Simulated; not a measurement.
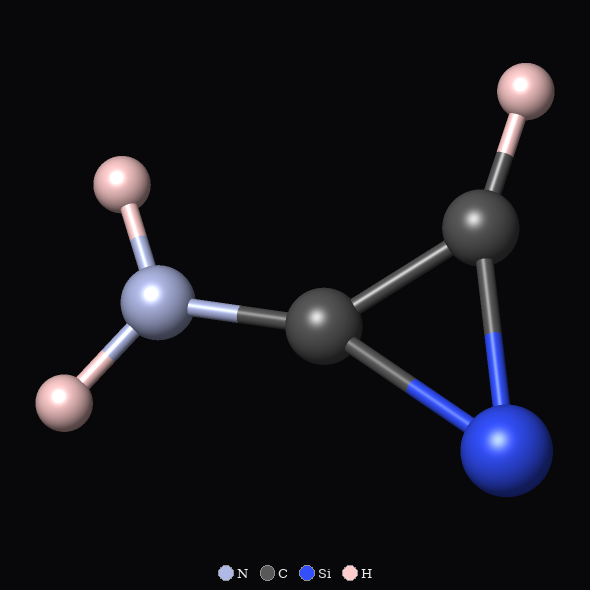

Every bond is drawn as one stick, whatever its order.

The computed structure is the end point of a PBE0-D4/def2-TZVP optimisation. No frequency run is at hand to confirm it as a minimum.

**Count the atoms of each element.**

C₂H₃NSi, 7 atoms: 2 carbon, 3 hydrogen, 1 nitrogen and 1 silicon.

**Count the bonded pairs by element.**

2 C–Si, 2 N–H, 1 C–N, 1 C–H, 1 C–C. Sticks follow a distance rule.

**How many atoms are distinct by symmetry?**

7: 1 N, 1 C, 1 Si, 1 C, 1 H, 1 H, 1 H.

**Which point group does it belong to?**

Cs.

The parts below concern this one geometry. Atoms keep their numbers from picture to picture.

Geometry

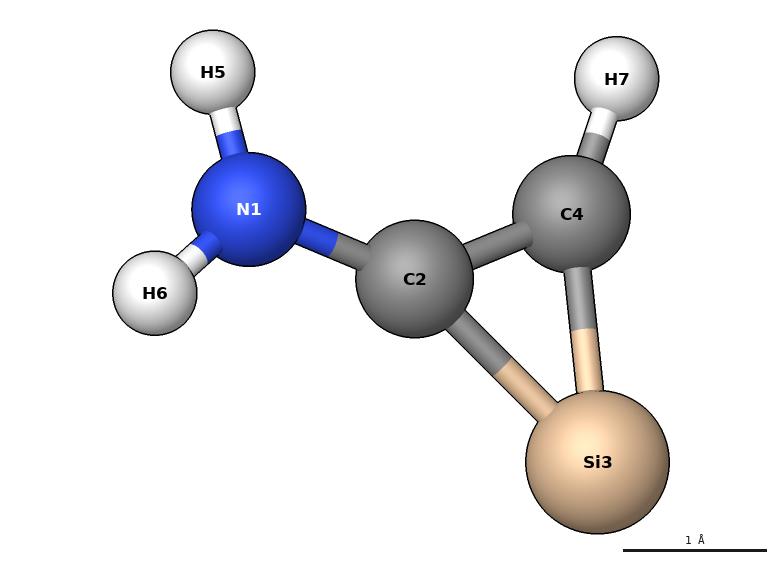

The atoms are numbered. No frequency run is at hand to confirm it as a minimum.

**Describe the coordination of atom 1.**

N1 has 3 neighbours (C2 at 1.33, H5 at 1.01, H6 at 1.00 Å); the arrangement is trigonal planar.

**Which bond is the longest?**

C2–Si3, 1.837 Å.

**What is the dihedral angle N1–C2–Si3–C4?**

180° in size, that is anti.

Electronic properties

No frequency run is at hand to confirm it as a minimum. Level of theory: RKS PBE0-D4/def2-TZVPP.

**What is the dispersion correction?**

−12.0 kJ/mol.

**What is the LUMO energy (Kohn–Sham orbital)?**

−0.97 eV.

**Give the HOMO energy (Kohn–Sham orbital) at this level.**

−6.58 eV.

Dipole moment

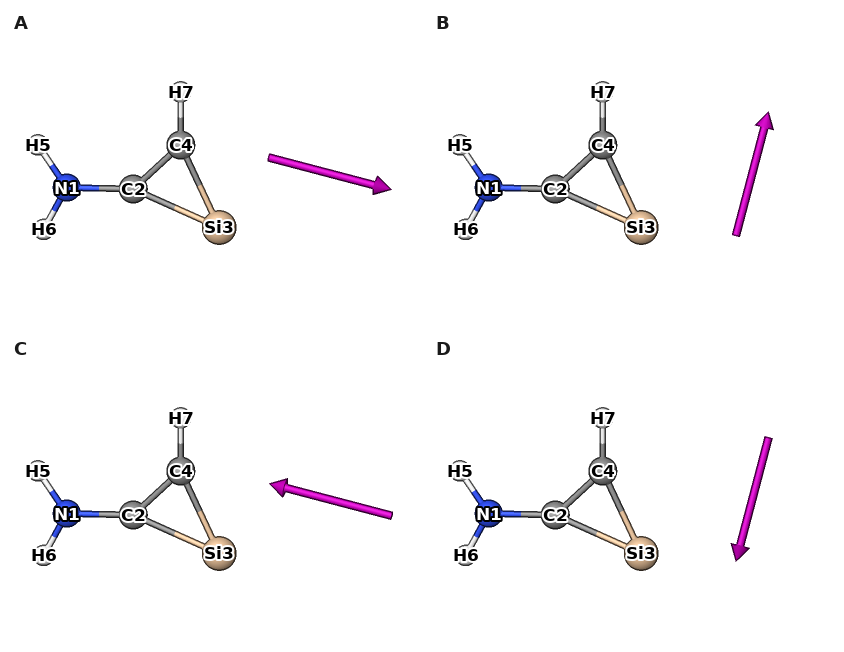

The same molecule four times, each with an arrow. No frequency run is at hand to confirm it as a minimum. Properties computed with RKS PBE0-D4/def2-TZVP.

**Which arrow points along the dipole moment, from the negative to the positive end?**

C. The dipole moment is 3.04 D; it points from the side of Si3 to the side of H5 (the outermost atoms at the two ends).

Charges

The questions are on Mulliken charges. No frequency run is at hand to confirm it as a minimum. Method: RKS PBE0-D4/def2-TZVP.

**Which atom carries the highest charge (most positive or least negative)?**

H6 (0.25 e).

**And the lowest?**

N1 (−0.44 e).

Give the Mulliken charges atom by atom.

```
atom  value (e)
  N1      −0.44
  C2       0.06
 Si3       0.04
  C4      −0.28
  H5       0.24
  H6       0.25
  H7       0.13
```

Mulliken values depend strongly on the basis set and can even reverse the polarity of a bond.

Wall time of the runs with 7 atoms in the input: PBE0-D4/def2-TZVPP, 2.5 s; PBE0-D4/def2-TZVP, 21 s. They ran on 2 threads of Arm Neoverse V2. Launch command: `dft run in.yaml --threads 2 --pin off --events-out ev --progress --plain --max-ram 4352MiB`. Each time covers all that its run computed. The hosts were shared, and the program was a development build.
